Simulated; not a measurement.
```
atom    x (Å)    y (Å)    z (Å)
   B  -1.7695   1.0172   0.0538
   O  -0.7844   0.3618  -0.5838
  Si   0.8192   0.1173  -0.2053
   N   1.2221  -1.5022   0.1109
   H  -1.5503   1.5688   1.1028
   H  -2.8599   1.0333  -0.4469
   H   1.1184   0.9161   1.0076
   H   1.5699   0.5535  -1.4023
   H   1.3047  -2.1804  -0.6280
   H   1.0130  -1.9365   0.9942
```

Geometry: PBE0-D4/def2-TZVP.

Method: RKS PBE0-D4/def2-TZVPP.

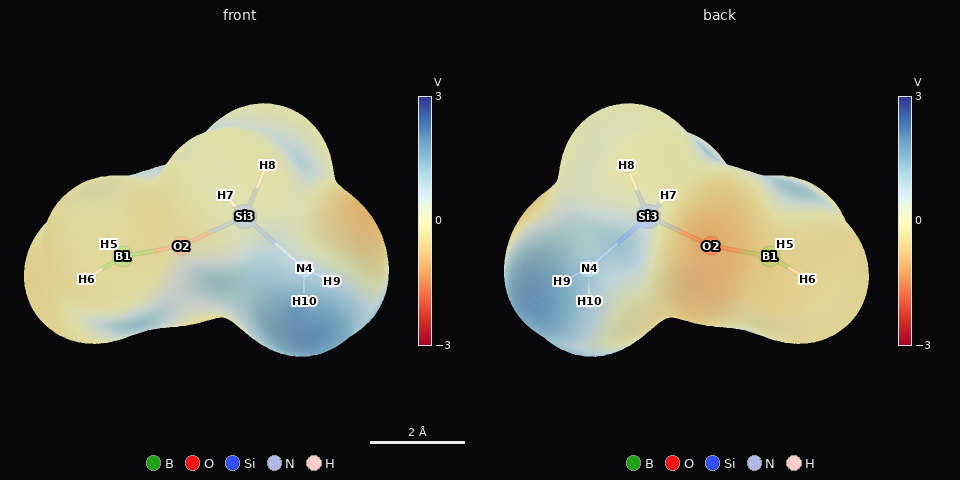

BH$_{6}$NOSi (SMILES BO[SiH2]N). The electrostatic potential painted on the density surface at 0.002 e/bohr³, seen from the front and from behind; red is negative and blue positive.

### Where is the surface potential most negative and most positive?

The most negative region (about −1.0 V) lies over O2, the most positive (about +2.0 V) over H9 and H10. O2 is a likely acceptor of a hydrogen bond.

Timing: the PBE0-D4/def2-TZVPP single point behind this (10 atoms in its input) needed 2.8 s (wall time) on 2 threads of Arm Neoverse V2. The host was shared, and the program was a development build.
